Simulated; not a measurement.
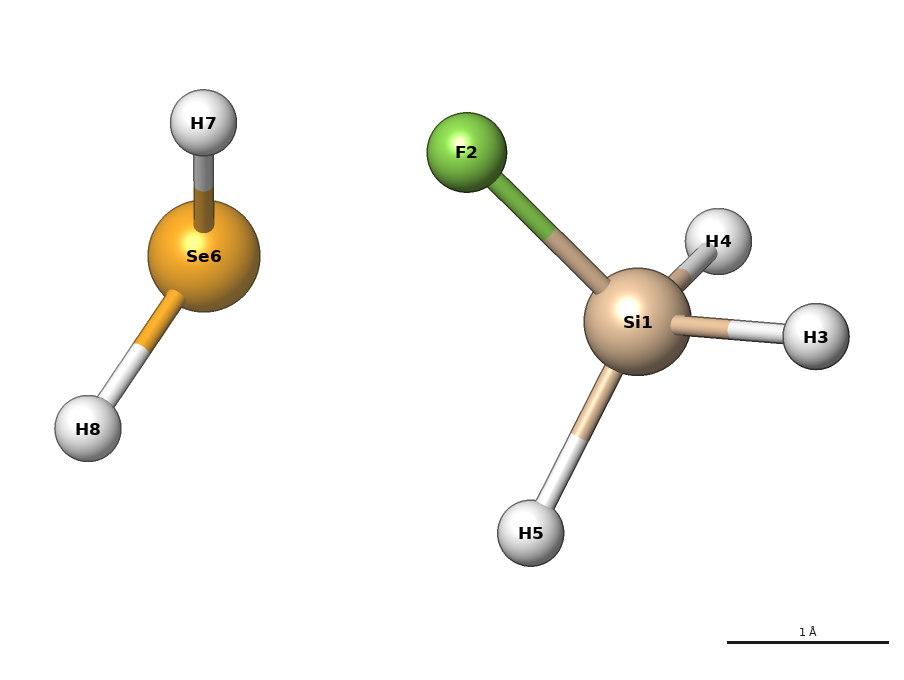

(Drawn from a calculation with the program.)

The atoms are numbered. Geometry: a pair of rigid molecules at a changed separation.

Give the bond lengths.

| bond | length (Å) | order |
| --- | --- | --- |
| Si1–F2 | 1.605 | single |
| Si1–H3 | 1.483 | single |
| Si1–H4 | 1.480 | single |
| Si1–H5 | 1.480 | single |
| Se6–H7 | 1.467 | single |
| Se6–H8 | 1.467 | single |

Cost: the PBE-D4/def2-TZVPPD run behind this (8 atoms in its input) took 1.2 s of wall time on 4 threads of Intel Xeon Platinum 8488C. The host was shared, and the program was a development build.
